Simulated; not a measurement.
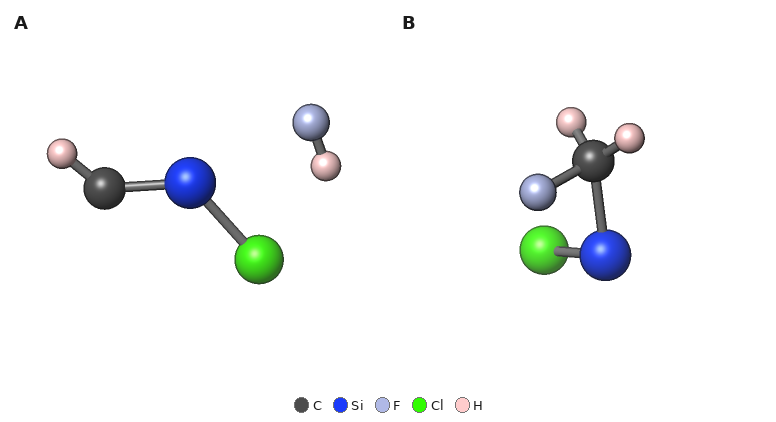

2 stationary structures of one formula. Geometries: PBE-D4/def2-SVP. Electronic energies: PBE-D4/def2-SVP, without zero-point energy. No frequency run is at hand to confirm each as a minimum.

Which is lowest in energy, and by how much?

B is lowest (C1); A lies 2.587 eV above it.

Cost: of two timed runs behind this (inputs of 6 atoms), the shorter took 65 s of wall time and the longer 82 s, on 2 threads of Intel Xeon Platinum 8175M. The hosts were shared, and the program was a development build.
